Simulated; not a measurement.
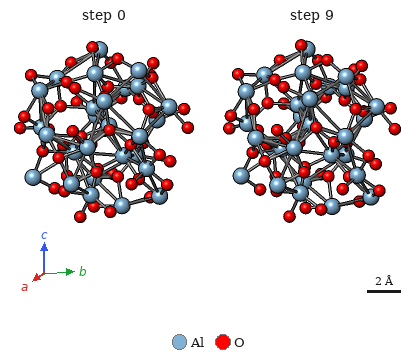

The structure of an amorphous cell of composition Al48O72 before (left) and after (right) a relaxation, at one scale.

The picture is a ball-and-stick view of the atoms within 5.8 Å of the atom that moves most (axes of the cell of the calculation (origin shifted)), seen slightly off an axis.

Level of theory: DFT, PBEsol, PAW, plane waves. Settings: plane-wave cutoff 420 eV; k-point mesh 1 × 1 × 1; no spin polarisation; atoms relaxed in a fixed cell; force threshold 0.03 eV/Å; at most 80 steps.

Question: What changed between the two?

Answer: The energy falls by 84.2 meV per atom in 9 geometry steps. The largest force component goes from 3.6 to 0.0087 eV/Å. An O atom moves most: 0.70 Å roughly along [1 −2 1]. Largest moves by element: O 0.70 Å, Al 0.55 Å. The cell doesn't change. Near-neighbour distances that change, for instance: Al–O 2.092 → 2.842 Å, Al–O 1.820 → 2.549 Å, Al–O 1.961 → 2.493 Å, Al–O 2.416 → 2.943 Å. Near contacts open: Al–O (1.82 → 2.55 Å). Bond angles that change, for instance: O–Al–O 153.9° → 131.0°, Al–Al–Al 77.2° → 99.6°, Al–Al–O 102.3° → 124.1°. The run took 12 s on 1 × NVIDIA GB300 Max-Q with 8 threads of Arm Neoverse-V2, peak memory 1.9 GiB.
